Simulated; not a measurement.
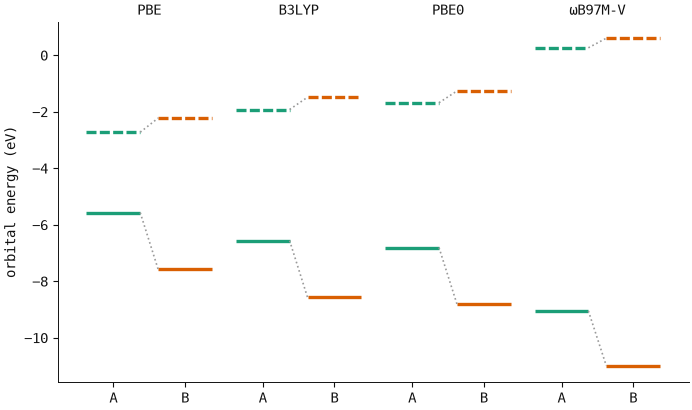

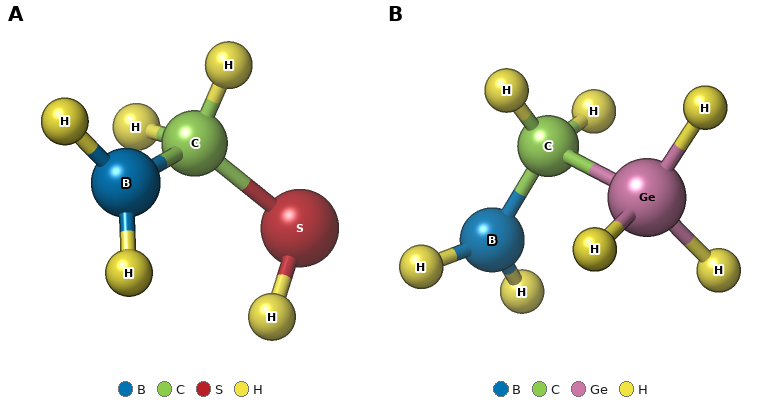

One change: A, CH₅BS (SMILES BCS), becomes B, CH₇BGe (SMILES B[CH2][GeH3]). SH on C is replaced by GeH₃. HOMO (solid) and LUMO (dashed) computed in def2-TZVPP at PBE0-D4/def2-TZVP geometries, both minima by their frequencies, gas phase. Empty levels above zero depend strongly on the basis.

Question: What does the change do to HOMO and LUMO?

Answer: PBE: the HOMO falls by 2.01 eV, the LUMO rises by 0.50 eV, and the separation goes from 2.85 to 5.36 eV. B3LYP: the HOMO falls by 2.01 eV, the LUMO rises by 0.44 eV, and the separation goes from 4.64 to 7.09 eV. PBE0: the HOMO falls by 2.00 eV, the LUMO rises by 0.42 eV, and the separation goes from 5.13 to 7.54 eV. ωB97M-V: the HOMO falls by 1.94 eV, the LUMO rises by 0.34 eV, and the separation goes from 9.31 to 11.60 eV.

Question: Do the functionals agree on the effect?

Answer: They agree on the direction for both levels; the HOMO shift lies between −2.01 and −1.94 eV and the LUMO shift between 0.34 and 0.50 eV, while the separations themselves differ by up to 6.5 eV between functionals.
